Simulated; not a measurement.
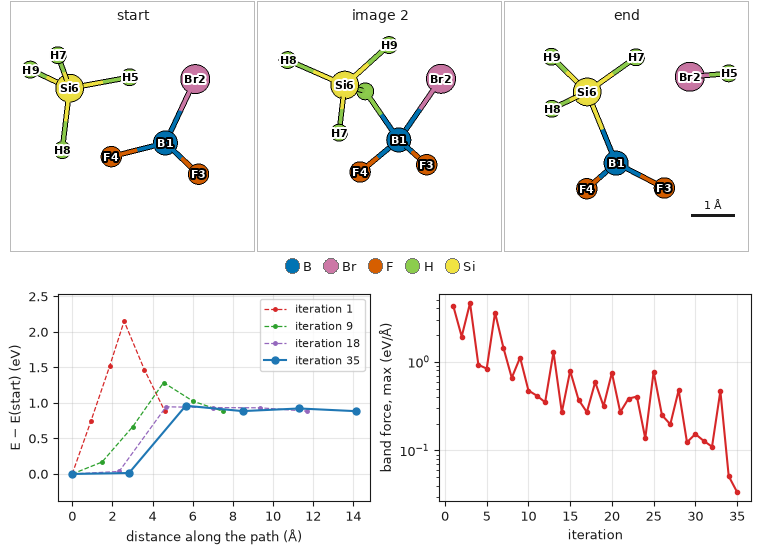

A search for the minimum-energy path of BSiH$_{4}$BrF$_{2}$, made up of BBrF$_{2}$ and SiH4 by the nudged elastic band. Images are numbered from 0 (start) to 5 (end). The plot follows the band through its iterations. A ball-and-stick model, seen from a free direction.

The calculation used RKS B3LYP-D4/def2-SVP. Settings: 4 movable images; no climbing image; force threshold 0.05 eV/Å; iteration limit 60; starting path through a guess of the saddle point.

### Did the band converge, and can the barrier be trusted?

The run is converged, with reservations. The band converged in 35 iterations. The largest component of the band force went from 4.2 to 0.034 eV/Å. No image climbed, so unless symmetry puts the highest image on the saddle point, the true maximum along this path can be higher. The first iteration put the highest image at 2.15 eV. Forward barrier 0.96 eV, backward barrier 0.08 eV, with image 2 at the top; the reaction energy is +0.88 eV. The profile has 2 maxima (images 2, 4) with a dip at image 3 (+0.89 eV), so the process runs in steps.

Limits of the set-up: the start holds two separate molecules, 2.8 Å apart at their closest, whose relative position is a soft coordinate.

Cost: 7.9 min on 2 threads of Arm Neoverse V1 (shared host), peak memory 0.28 GiB.
